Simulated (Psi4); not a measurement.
# Single-point calculation of MoO$_{3}$ (charge −1)

System: MoO$_{3}$, charge −1, multiplicity 2.
Method: wB97X-D/def2-SVPD, UKS, core potentials def2 (Psi4 1.11).

The geometry was optimised with wB97X-D/def2-SVPD.

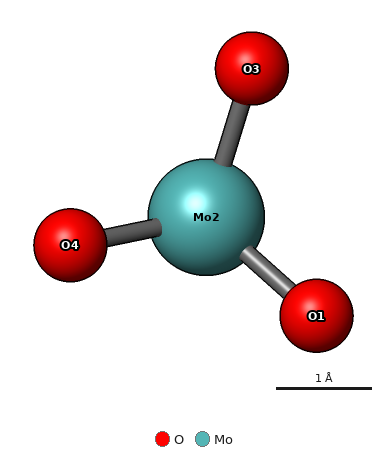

*The input geometry (ball-and-stick view, seen at a tilt; atoms are numbered from 1 in the order of the input). Sticks mark near contacts.*

Bond lengths as drawn: Mo–O 1.69 Å.

Input file (input.dat):
```
memory 1600 MB

molecule {
  -1 2
  O     -0.909304    -0.080440     1.268198
  Mo    -0.152819    -0.367383    -0.219134
  O      1.497069    -0.525297     0.126693
  O     -0.303868     1.070970    -1.099709
  symmetry c1
}

set basis def2-SVPD
set reference uks

energy("wb97x-d")
print_variables()
```

Machine: 1 thread of Intel Xeon (Granite Rapids), 64 GiB of memory available, shared host.

Run as:
```bash
psi4 -i input.dat -o output.dat -n 1
```

The program's output:
```
Psi4 1.11 release

   => Loading Basis Set <=

    Name: DEF2-SVPD
    Role: ORBITAL
    Keyword: BASIS

    !!!  WARNING: ECP capability is in beta. Please check occupations closely.  !!!

   => WB97X-D: Empirical Dispersion <=

    Chai and Head-Gordon Dispersion Correction

        s6 =       1.000000

         ---------------------------------------------------------
                                   SCF
                              UKS Reference
                        1 Threads,   1525 MiB Core
         ---------------------------------------------------------

  ==> Geometry <==

    Molecular point group: c1
    Full point group: C1

    Geometry (in Angstrom), charge = -1, multiplicity = 2:

       Center              X                  Y                   Z               Mass
    ------------   -----------------  -----------------  -----------------  -----------------
         O           -0.837874243585     0.115100408205     1.382893832749    15.994914619570
         MO          -0.081389243585    -0.171842591795    -0.104438167251    97.905404820000
         O            1.568498756415    -0.329756591795     0.241388832749    15.994914619570
         O           -0.232438243585     1.266510408205    -0.985013167251    15.994914619570

  Running in c1 symmetry.

  Rotational constants: A =      0.23310  B =      0.23287  C =      0.14446 [cm^-1]
  Rotational constants: A =   6988.28904  B =   6981.40725  C =   4330.95032 [MHz]
  Nuclear repulsion =  142.628306290846211

  Charge       = -1
  Multiplicity = 2
  Electrons    = 39
  Nalpha       = 20
  Nbeta        = 19

  ==> Algorithm <==

  SCF Algorithm Type is DF.
  DIIS enabled.
  MOM disabled.
  Fractional occupation disabled.
  Guess Type is SAD.
  Energy threshold   = 1.00e-06
  Density threshold  = 1.00e-06
  Integral threshold = 1.00e-12

  ==> Primary Basis <==

  Basis Set: DEF2-SVPD
    Blend: DEF2-SVPD
    Number of shells: 39
    Number of basis functions: 103
    Number of Cartesian functions: 114
    Spherical Harmonics?: true
    Max angular momentum: 3

  Core potential: DEF2-SVPD
    Number of shells: 4
    Number of ECP primitives: 14
    Number of ECP core electrons: 28
    Max angular momentum: 3

  ==> DFT Potential <==

   => LibXC <=

    Version 7.1.2

   => Composite Functional: WB97X-D <=

    wB97X-D Hyb-GGA Exchange-Correlation Functional

    Deriv               =              1
    GGA                 =           TRUE
    Meta                =          FALSE

    Exchange Hybrid     =           TRUE
    MP2 Hybrid          =          FALSE

   => Exchange-Correlation Functionals <=

    1.0000   wB97X-D range-separated functional

   => Exact (HF) Exchange <=

    0.7780            HF,LR [omega = 0.2000]
    0.2220               HF

   => LibXC Density Thresholds  <==

    XC_HYB_GGA_XC_WB97X_D:  1.00E-14

   => Molecular Quadrature <=

    Radial Scheme          =       TREUTLER
    Pruning Scheme         =           NONE
    Nuclear Scheme         =       TREUTLER

    Blocking Scheme        =         OCTREE
    BS radius alpha        =              1
    Pruning alpha          =              1
    Radial Points          =             75
    Spherical Points       =            302
    Total Points           =          87644
    Total Blocks           =            727
    Max Points             =            256
    Max Functions          =            102
    Weights Tolerance      =       1.00E-15

   => Loading Basis Set <=

    Name: (DEF2-SVPD AUX)
    Role: JKFIT
    Keyword: DF_BASIS_SCF

  ==> Integral Setup <==

  DFHelper Memory: AOs need 0.120 GiB; user supplied 0.882 GiB.
  SCF_SUBTYPE=INCORE selected. In-core MEM_DF algorithm will be used.
  Using in-core AOs.

  ==> MemDFJK: Density-Fitted J/K Matrices <==

    J tasked:                   Yes
    K tasked:                   Yes
    wK tasked:                  Yes
    Omega:                2.000E-01
    Memory [MiB]:               903
    Algorithm:                 Core
    Schwarz Cutoff:           1E-12
    Mask sparsity (%):       0.0566
    Fitting Condition:        1E-10

   => Auxiliary Basis Set <=

  Basis Set: (DEF2-SVPD AUX)
    Blend: DEF2-UNIVERSAL-JKFIT
    Number of shells: 124
    Number of basis functions: 486
    Number of Cartesian functions: 663
    Spherical Harmonics?: true
    Max angular momentum: 6

  Cached 100.0% of DFT collocation blocks in 0.236 [GiB].

  Minimum eigenvalue in the overlap matrix is 1.0086559451E-03.
  Reciprocal condition number of the overlap matrix is 1.5358885259E-04.
    Using symmetric orthogonalization.

  ==> Pre-Iterations <==

  SCF Guess: Superposition of Atomic Densities via on-the-fly atomic UHF (no occupation information).

   -------------------------
    Irrep   Nso     Nmo
   -------------------------
     A        103     103
   -------------------------
    Total     103     103
   -------------------------

  ==> Iterations <==

                           Total Energy        Delta E     RMS |[F,P]|

   @DF-UKS iter SAD:  -292.35400860542654   -2.92354e+02   0.00000e+00
   @DF-UKS iter   1:  -292.60782076197506   -2.53812e-01   1.59792e-02 DIIS/ADIIS
   @DF-UKS iter   2:  -285.93115919660954    6.67666e+00   4.08311e-02 DIIS/ADIIS
   @DF-UKS iter   3:  -293.66859893324170   -7.73744e+00   5.00162e-03 DIIS/ADIIS
   @DF-UKS iter   4:  -293.73991153660666   -7.13126e-02   2.66388e-03 DIIS/ADIIS
   @DF-UKS iter   5:  -293.76731087388367   -2.73993e-02   1.00161e-03 DIIS/ADIIS
   @DF-UKS iter   6:  -293.77389221248433   -6.58134e-03   3.67586e-04 DIIS/ADIIS
   @DF-UKS iter   7:  -293.77682612816182   -2.93392e-03   1.57806e-04 DIIS/ADIIS
   @DF-UKS iter   8:  -293.77761315123820   -7.87023e-04   1.24783e-04 DIIS/ADIIS
   @DF-UKS iter   9:  -293.77801074827562   -3.97597e-04   7.77727e-05 DIIS
   @DF-UKS iter  10:  -293.77812519872430   -1.14450e-04   4.00021e-05 DIIS
   @DF-UKS iter  11:  -293.77817448360076   -4.92849e-05   1.64951e-05 DIIS
   @DF-UKS iter  12:  -293.77818145717055   -6.97357e-06   3.14000e-06 DIIS
   @DF-UKS iter  13:  -293.77818186711863   -4.09948e-07   1.40927e-06 DIIS
   @DF-UKS iter  14:  -293.77818196543302   -9.83144e-08   5.46258e-07 DIIS
  Energy and wave function converged.

  ==> Post-Iterations <==

   Electrons on quadrature grid:
      Nalpha   =   19.9999804389 ; deviation = -1.956e-05
      Nbeta    =   18.9999800669 ; deviation = -1.993e-05
      Ntotal   =   38.9999605058 ; deviation = -3.949e-05

   @Spin Contamination Metric:   2.057076905E-03
   @S^2 Expected:                7.500000000E-01
   @S^2 Observed:                7.520570769E-01
   @S   Expected:                5.000000000E-01
   @S   Observed:                5.000000000E-01

    Orbital Energies [Eh]
    ---------------------

    Alpha Occupied:

       1A    -19.063653     2A    -19.063621     3A    -19.063595
       4A     -2.574181     5A     -1.577093     6A     -1.577052
       7A     -1.562232     8A     -0.797302     9A     -0.786223
      10A     -0.786157    11A     -0.314211    12A     -0.314164
      13A     -0.292147    14A     -0.285419    15A     -0.285394
      16A     -0.210537    17A     -0.195476    18A     -0.195469
      19A     -0.182000    20A     -0.096060

    Alpha Virtual:

      21A      0.190144    22A      0.195188    23A      0.195243
      24A      0.221358    25A      0.224655    26A      0.224680
      27A      0.278258    28A      0.278306    29A      0.304492
      30A      0.331538    31A      0.331552    32A      0.354214
      33A      0.357147    34A      0.357154    35A      0.386683
      36A      0.424593    37A      0.427049    38A      0.427084
      39A      0.456540    40A      0.463714    41A      0.463727
      42A      0.514275    43A      0.514331    44A      0.599701
      45A      0.608933    46A      0.640012    47A      0.640079
      48A      0.707364    49A      0.718904    50A      0.719041
      51A      0.745749    52A      0.792380    53A      0.809979
      54A      0.809993    55A      0.818997    56A      0.819099
      57A      0.843211    58A      0.843224    59A      0.884669
      60A      0.935641    61A      0.935713    62A      0.942629
      63A      0.942658    64A      0.952957    65A      0.969028
      66A      1.045815    67A      1.046061    68A      1.444760
      69A      1.444922    70A      1.445825    71A      1.593225
      72A      1.593360    73A      1.598617    74A      1.618356
      75A      1.720707    76A      1.776723    77A      1.776783
      78A      1.804988    79A      1.804997    80A      1.834765
      81A      1.834908    82A      1.849655    83A      1.895428
      84A      1.916751    85A      2.127453    86A      2.127518
      87A      2.309456    88A      3.077180    89A      3.105466
      90A      3.105565    91A      3.113138    92A      3.113156
      93A      3.124773    94A      3.159760    95A      3.184811
      96A      3.185202    97A      3.221826    98A      3.221986
      99A      3.266525   100A      3.351787   101A      3.351946
     102A      3.722469   103A     40.290884

    Beta Occupied:

       1A    -19.063734     2A    -19.063712     3A    -19.063682
       4A     -2.560638     5A     -1.566535     6A     -1.566502
       7A     -1.536839     8A     -0.796268     9A     -0.785677
      10A     -0.785617    11A     -0.312433    12A     -0.312397
      13A     -0.282260    14A     -0.282229    15A     -0.281424
      16A     -0.210760    17A     -0.193738    18A     -0.193734
      19A     -0.182956

    Beta Virtual:

      20A      0.144062    21A      0.207052    22A      0.207110
      23A      0.213387    24A      0.238766    25A      0.238780
      26A      0.270268    27A      0.282118    28A      0.282156
      29A      0.322925    30A      0.333821    31A      0.333839
      32A      0.360836    33A      0.360856    34A      0.389998
      35A      0.396179    36A      0.423074    37A      0.438138
      38A      0.438171    39A      0.463966    40A      0.468945
      41A      0.468951    42A      0.514157    43A      0.514207
      44A      0.610439    45A      0.619485    46A      0.642031
      47A      0.642105    48A      0.720633    49A      0.720771
      50A      0.725721    51A      0.763468    52A      0.791593
      53A      0.811200    54A      0.811217    55A      0.818310
      56A      0.818434    57A      0.847409    58A      0.847413
      59A      0.887377    60A      0.936057    61A      0.936132
      62A      0.943588    63A      0.943624    64A      0.960962
      65A      0.969005    66A      1.049162    67A      1.049409
      68A      1.446438    69A      1.451049    70A      1.451231
      71A      1.593587    72A      1.593721    73A      1.598914
      74A      1.634322    75A      1.726342    76A      1.779001
      77A      1.779057    78A      1.808433    79A      1.808462
      80A      1.843265    81A      1.843378    82A      1.852547
      83A      1.897628    84A      1.928363    85A      2.128205
      86A      2.128273    87A      2.314036    88A      3.077241
      89A      3.105666    90A      3.105778    91A      3.113210
      92A      3.113236    93A      3.124783    94A      3.160499
      95A      3.184251    96A      3.184647    97A      3.223029
      98A      3.223190    99A      3.266381   100A      3.352173
     101A      3.352321   102A      3.725217   103A     40.287845

    Final Occupation by Irrep:
              A
    DOCC [    19 ]
    SOCC [     1 ]
    NA   [    20 ]
    NB   [    19 ]

  @DF-UKS Final Energy:  -293.77818196543302

   => Energetics <=

    Nuclear Repulsion Energy =            142.6283062908462114
    One-Electron Energy =                -718.8684258061076662
    Two-Electron Energy =                 305.7566408558538456
    DFT Exchange-Correlation Energy =     -23.2943723348115199
    Empirical Dispersion Energy =          -0.0003309712139518
    VV10 Nonlocal Energy =                  0.0000000000000000
    Total Energy =                       -293.7781819654330207

  UHF NO Occupations:
  HONO-2 :   18  A 1.9998061
  HONO-1 :   19  A 1.9995496
  HONO-0 :   20  A 1.0000000
  LUNO+0 :   21  A 0.0004504
  LUNO+1 :   22  A 0.0001939
  LUNO+2 :   23  A 0.0001919
  LUNO+3 :   24  A 0.0000653

Computation Completed

Properties will be evaluated at   0.000000,   0.000000,   0.000000 [a0]

Properties computed using the SCF density matrix

 Multipole Moments:

 ------------------------------------------------------------------------------------
     Multipole            Electronic (a.u.)      Nuclear  (a.u.)        Total (a.u.)
 ------------------------------------------------------------------------------------

 L = 1.  Multiply by 2.5417464519 to convert [e a0] to [Debye]
 Dipole X            :         -5.7456770            5.3782375           -0.3674395
 Dipole Y            :        -12.1315246           11.3554352           -0.7760895
 Dipole Z            :         -7.3726878            6.9013207           -0.4713671
 Magnitude           :                                                    0.9795476

 ------------------------------------------------------------------------------------

	total time  =          7 seconds =       0.12 minutes

  Variable Map:
  ----------------------------------------------------------------------------
  "CURRENT ENERGY"                       =>    -293.778181965433
  "CURRENT REFERENCE ENERGY"             =>    -293.778181965433
  "DD SOLVATION ENERGY"                  =>       0.000000000000
  "DFT FUNCTIONAL TOTAL ENERGY"          =>    -293.777850994219
  "DFT TOTAL ENERGY"                     =>    -293.778181965433
  "DFT VV10 ENERGY"                      =>       0.000000000000
  "DFT XC ENERGY"                        =>     -23.294372334812
  "DISPERSION CORRECTION ENERGY"         =>      -0.000330971214
  "GRID ELECTRONS ALPHA"                 =>      19.999980438889
  "GRID ELECTRONS BETA"                  =>      18.999980066920
  "GRID ELECTRONS TOTAL"                 =>      38.999960505810
  "NUCLEAR REPULSION ENERGY"             =>     142.628306290846
  "ONE-ELECTRON ENERGY"                  =>    -718.868425806108
  "PCM POLARIZATION ENERGY"              =>       0.000000000000
  "PE ENERGY"                            =>       0.000000000000
  "SCF ITERATION ENERGY"                 =>    -293.778181965433
  "SCF ITERATIONS"                       =>      14.000000000000
  "SCF TOTAL ENERGY"                     =>    -293.778181965433
  "TWO-ELECTRON ENERGY"                  =>     305.756640855854
  "WB97X-D DISPERSION CORRECTION ENERGY" =>      -0.000330971214
  "XC GRID RADIAL POINTS"                =>      75.000000000000
  "XC GRID SPHERICAL POINTS"             =>     302.000000000000
  "XC GRID TOTAL POINTS"                 =>   87644.000000000000

  Array Variable Map:
  ----------------------------------------------------------------------------
  "CURRENT DIPOLE"                       =>      -0.367439473928 ... -0.471367074150 1 by 3
  "SCF DIPOLE"                           =>      -0.367439473928 ... -0.471367074150 1 by 3
  "SCF TOTAL ENERGIES"                   =>    -292.354008605427 ... -293.778181965433 1 by 15

    Psi4 run time: 0:00:06.41
```

Summary:

| quantity | value |
| --- | --- |
| outcome | converged |
| total energy | −293.778182 hartree |
| dispersion energy | −0.000331 hartree |
| basis functions | 103 |
| ⟨S²⟩ | 0.752 |
| wall time | 7.2 s |
| peak memory | 0.57 GiB |
